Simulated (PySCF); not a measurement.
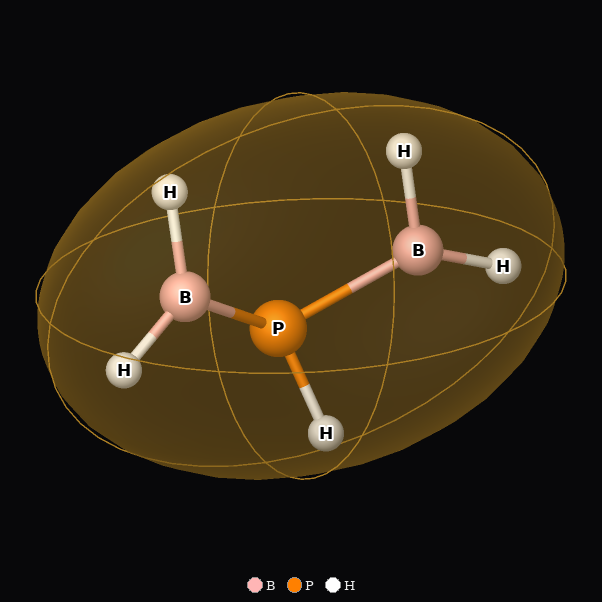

The ellipsoid shows the static dipole polarisability: its half-axes are proportional to the principal values. Geometry: a frame of a GFN2-xTB molecular-dynamics simulation, not a minimum. Method: PBE0/def2-SVPD (PySCF 2.14.0).

> Give the principal values, the mean and the anisotropy.

Principal values 45.5, 56.6, 84.0 bohr³; mean 62.0 bohr³ (9.19 Å³); anisotropy 34.3 bohr³, so the longest axis is 1.85 times the shortest.

Timing: the TDDFT PBE0/def2-SVPD run behind this (8 atoms in its input) took 10 s on one thread (processor not recorded).
